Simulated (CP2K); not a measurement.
# AsH2 (SMILES [AsH2]): PM3

What is the vertical ionisation energy of AsH2 at PM3? 

The results are computed with CP2K 2026.2.

1 further run of the same task is left out (set aside as unsound or not needed).

### 1 Starting point

AsH2: 3 atoms, total charge 0, spin state doublet. SMILES: `[AsH2]`. The coordinates come from a PBE0-D4/def2-TZVP relaxation.

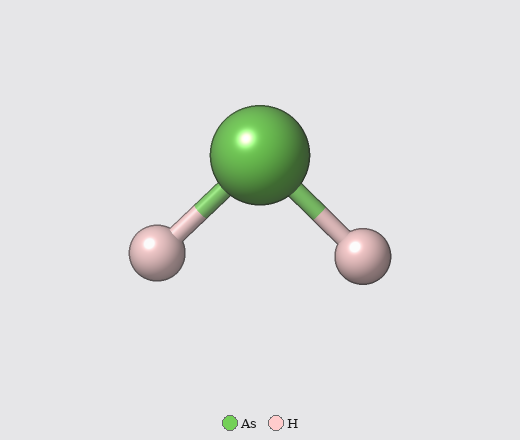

Viewed from a chosen angle; arsenic green, hydrogen pink.

### 2 A single-point energy at PM3

File molecule.inp:

```
&GLOBAL
   PROJECT molecule
   RUN_TYPE ENERGY
   PRINT_LEVEL MEDIUM
&END GLOBAL

&FORCE_EVAL
   METHOD Quickstep
   &DFT
      CHARGE 0
      MULTIPLICITY 2
      UKS T
      &QS
         METHOD PM3
         EPS_DEFAULT 1.0E-10
         &SE
            &COULOMB
               CUTOFF [angstrom] 50
               RC_RANGE [angstrom] 0
            &END COULOMB
            &EXCHANGE
               CUTOFF [angstrom] 50
               RC_RANGE [angstrom] 0
            &END EXCHANGE
         &END SE
      &END QS
      # no periodic images
      &POISSON
         PERIODIC NONE
         POISSON_SOLVER ANALYTIC
      &END POISSON
      &SCF
         SCF_GUESS ATOMIC
         EPS_SCF 1.0E-06
         MAX_SCF 150
         ADDED_MOS 8
         &DIAGONALIZATION
            ALGORITHM STANDARD
         &END DIAGONALIZATION
         &MIXING
            METHOD DIRECT_P_MIXING
            ALPHA 0.4
         &END MIXING
      &END SCF
      # extra output
      &PRINT
         &MOMENTS
            PERIODIC F
            REFERENCE COM
            MAX_MOMENT 1
         &END MOMENTS
         &MO ON
            ENERGIES T
            OCCUPATION_NUMBERS T
            NDIGITS 6
            &EACH
               QS_SCF 0
            &END EACH
            ADD_LAST NUMERIC
         &END MO
         &HIRSHFELD OFF
         &END HIRSHFELD
      &END PRINT
   &END DFT
   &SUBSYS
      # vacuum box
      &CELL
         ABC [angstrom] 11.3 11.9 10.7
         PERIODIC NONE
      &END CELL
      &COORD
         UNIT bohr
         As    -1.0833989     0.6187530    -0.5192778
         H      1.2857886     1.5037118     0.8675922
         H     -0.2023708    -2.1224648    -0.3483143
      &END COORD
      &TOPOLOGY
         &CENTER_COORDINATES
         &END CENTER_COORDINATES
      &END TOPOLOGY
   &END SUBSYS
&END FORCE_EVAL
```

Run with:

```console
$ OMP_NUM_THREADS=1 cp2k.psmp -i molecule.inp -o molecule.out
```

The program printed:

```text
CP2K| version string:                                       CP2K version 2026.2
[...]
 GLOBAL| Method name                                                        CP2K
[...]
 GLOBAL| Run type                                                         ENERGY
[...]
 *** WARNING in qs_environment.F:2191 :: More ADDED_MOs requested for beta ***
 *** spin than available.                                                  ***
 *** WARNING in qs_environment.F:2210 :: More added MOs requested than     ***
 *** available. The full set of unoccupied MOs will be used. Use           ***
 *** 'ADDED_MOS -1' to always use all available MOs and to get rid of this ***
[...]
                             - Atoms:                                          3
[...]
                             - Spherical basis functions:                      6
[...]
 Number of electrons:                                                          4
[...]
     1 P_Mix/Diag. 0.40E+00    0.0     0.55028499        -4.5256747889 -4.53E+00
[...]
    17 DIIS/Diag.  0.21E-06    0.0     0.00000077        -5.6957746022 -1.67E-12
  *** SCF run converged in    17 steps ***
  Core-core repulsion energy [eV]:                             81.02054096537445
  Core Hamiltonian energy [eV]:                              -217.41327186021687
  Two-electron integral energy [eV]:                          -37.19435633194342
  Electronic energy [eV]:                                    -236.01045002618858
  Total energy [eV]:                                         -154.98990906081411
  Atomic reference energy [eV]:                               156.43319324824992
  Heat of formation [kcal/mol]:                                33.28292667638689
[...]
 SE_DIPOLE| Moment [Debye]         -0.51851733       0.29612550      -0.24852724
 SE_DIPOLE| Derivative [a.u.]       0.00000000       0.00000000       0.00000000
 ENERGY| Total FORCE_EVAL ( QS ) energy [hartree]             -5.695774602197269
[...]
```

Wall time 0.79 s (1 thread of Intel Xeon 6975P-C (Granite Rapids), shared host); peak memory 0.19 GiB.

### 3 The singlet cation, same level

File gas.inp:

```
&GLOBAL
 PROJECT_NAME gas
 RUN_TYPE ENERGY
 PRINT_LEVEL MEDIUM
&END

&FORCE_EVAL
 METHOD Quickstep
 &DFT
  CHARGE 1
  &QS
   METHOD PM3
   EPS_DEFAULT 1.0E-10
   &SE
    &COULOMB
     CUTOFF [angstrom] 50
     RC_RANGE [angstrom] 0
    &END
    &EXCHANGE
     CUTOFF [angstrom] 50
     RC_RANGE [angstrom] 0
    &END
   &END
  &END
  &POISSON
   PERIODIC NONE
   POISSON_SOLVER ANALYTIC
  &END
  &SCF
   SCF_GUESS ATOMIC
   EPS_SCF 1.0E-06
   MAX_SCF 150
   ADDED_MOS 8
   &DIAGONALIZATION
    ALGORITHM STANDARD
   &END
   &MIXING
    METHOD DIRECT_P_MIXING
    ALPHA 0.4
   &END
  &END
  &PRINT
   &MOMENTS
    PERIODIC F
    REFERENCE COM
    MAX_MOMENT 1
   &END
   &MO ON
    ENERGIES T
    OCCUPATION_NUMBERS T
    NDIGITS 6
    &EACH
     QS_SCF 0
    &END
    ADD_LAST NUMERIC
   &END
   &HIRSHFELD OFF
   &END
  &END
 &END
 &SUBSYS
  &CELL
   ABC 11.3 11.9 10.7
   PERIODIC NONE
  &END
  &COORD
   UNIT bohr
   As    -1.0833989     0.6187530    -0.5192778
   H      1.2857886     1.5037118     0.8675922
   H     -0.2023708    -2.1224648    -0.3483143
  &END
  &TOPOLOGY
   &CENTER_COORDINATES
   &END
  &END
 &END
&END
```

Run with:

```console
$ OMP_NUM_THREADS=1 cp2k.psmp -i gas.inp > gas.out 2>&1
```

The program printed:

```text
CP2K| version string:                                       CP2K version 2026.2
[...]
 GLOBAL| Method name                                                        CP2K
[...]
 GLOBAL| Run type                                                         ENERGY
[...]
 *** WARNING in qs_environment.F:2210 :: More added MOs requested than     ***
 *** available. The full set of unoccupied MOs will be used. Use           ***
 *** 'ADDED_MOS -1' to always use all available MOs and to get rid of this ***
[...]
                             - Atoms:                                          3
[...]
                             - Spherical basis functions:                      6
[...]
 Number of electrons:                                                          6
[...]
     1 P_Mix/Diag. 0.40E+00    0.0     0.94759528        -4.1516760412 -4.15E+00
[...]
    13 DIIS/Diag.  0.71E-08    0.0     0.00000003        -5.3475219798 -1.38E-10
  *** SCF run converged in    13 steps ***
  Core-core repulsion energy [eV]:                             81.02054096537445
  Core Hamiltonian energy [eV]:                              -187.48587633608784
  Two-electron integral energy [eV]:                          -78.09627580392167
  Electronic energy [eV]:                                    -226.53401423804868
  Total energy [eV]:                                         -145.51347327267425
  Atomic reference energy [eV]:                               156.43319324824992
  Heat of formation [kcal/mol]:                               251.81474475894129
[...]
 SE_DIPOLE| Moment [Debye]         -1.50426473       0.85911417      -0.72099643
 SE_DIPOLE| Derivative [a.u.]       0.00000000       0.00000000       0.00000000
 ENERGY| Total FORCE_EVAL ( QS ) energy [hartree]             -5.347521979761948
[...]
```

Run time: 0.76 s. Hardware: 1 thread of Intel Xeon 6975P-C (Granite Rapids), shared host; peak memory 0.19 GiB.

### 4 Results

At PM3:

```
                                          quantity           value
                        doublet AsH2: total energy     -5.69577 Eh
                       doublet AsH2: dipole moment          0.65 D
  doublet AsH2: HOMO energy (highest over α and β)        -9.79 eV
   doublet AsH2: LUMO energy (lowest over α and β)        -1.45 eV
                   doublet AsH2: heat of formation   33.3 kcal/mol
                      singlet cation: total energy     -5.34752 Eh
                       singlet cation: HOMO energy       -17.14 eV
                       singlet cation: LUMO energy        -9.13 eV
                     singlet cation: HOMO–LUMO gap         8.01 eV
                 singlet cation: heat of formation  251.8 kcal/mol
vertical ionisation energy (to the singlet cation)        9.476 eV
```

In words: Removing an electron at fixed nuclei costs 9.48 eV (219 kcal/mol). Only the singlet of the ionised species was computed; a triplet could lie lower.
